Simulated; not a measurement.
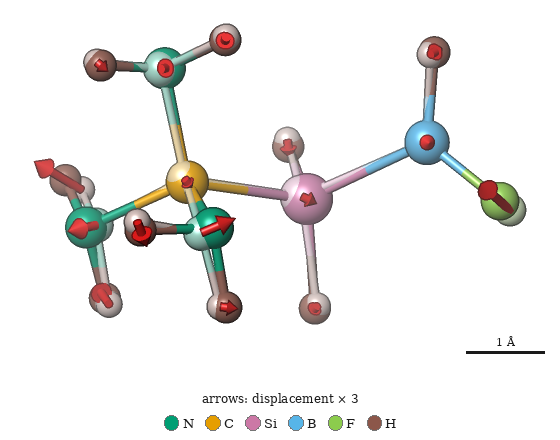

A relaxation of CH9BFN3Si. The starting structure is drawn faded, the final one solid; red arrows show the displacements, 3 times their true length. The two geometries are superimposed by the best rigid fit.

A ball-and-stick model, seen from a free direction.

The run was meant to prepare an end point of a later path (torsion) calculation, from a guessed geometry; whether the relaxed structure still is that end point isn't judged here.

The calculation used RKS PBE0-D4/STO-3G. (no spin polarisation; force threshold 0.015 eV/Å; at most 40 steps)

**Describe the change and its energy.**

Over 10 accepted moves (12 points after the start) the energy falls by 26.1 kcal/mol. Largest force component: 4.8 eV/Å at the start, 0.0076 eV/Å at the end. The line search rejected the trial steps at points 3, 11 of the run, counted from 0. The largest move after the best rigid fit is that of the F atom, 0.32 Å. Largest moves by element: F 0.32 Å, H 0.31 Å, N 0.18 Å, Si 0.08 Å, B 0.07 Å, C 0.06 Å. Some distances before and after: B–F 1.430 → 1.310 Å, H–N 1.123 → 1.056 Å, C–N 1.453 → 1.517 Å, H–N 1.000 → 1.058 Å. Among the angles between lasting bonds that change: H–N–H 115.8° → 101.3°, N–C–Si 108.5° → 117.6°, H–N–H 110.6° → 102.6°. Cost: 42 s on 1 thread of Intel(R) Xeon(R) 6975P-C (Granite Rapids), with other jobs on the host, peak memory 0.2 GiB.

Limits of the set-up: STO-3G is a minimal basis, so the numbers are rough.
